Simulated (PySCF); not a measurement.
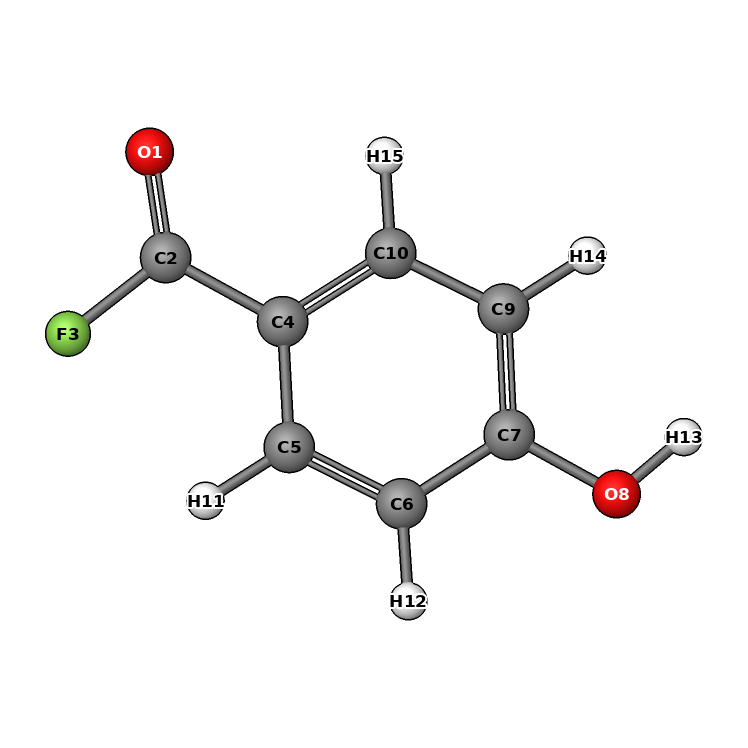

The questions are on isotropic NMR shieldings of the H atoms. Computed geometry: PBE0-D3(BJ)/def2-TZVP optimisation. No frequency run is at hand to confirm it as a minimum. Level of theory: GIAO WP04/pcSseg-2 NMR shielding, non-relativistic, IEF-PCM chloroform (PySCF 2.14.0).

Which H atom is the most shielded (lowest chemical shift)?

H13 (26.02 ppm).

Which H atom is the least shielded (highest chemical shift)?

H15 (23.60 ppm).

How wide is the range of H shifts?

2.42 ppm.

Give the isotropic NMR shieldings of the H atoms atom by atom.

```json
{"atom": "H11", "σ (ppm)": "23.75"}
{"atom": "H12", "σ (ppm)": "24.74"}
{"atom": "H13", "σ (ppm)": "26.02"}
{"atom": "H14", "σ (ppm)": "24.93"}
{"atom": "H15", "σ (ppm)": "23.60"}
```

The WP04/pcSseg-2 NMR shielding run behind this (15 atoms in its input) took 3.2 min of wall time on 2 threads of Intel Xeon at 2.5 GHz, with a peak memory of 2.9 GiB. The host was shared, so the time is rough.
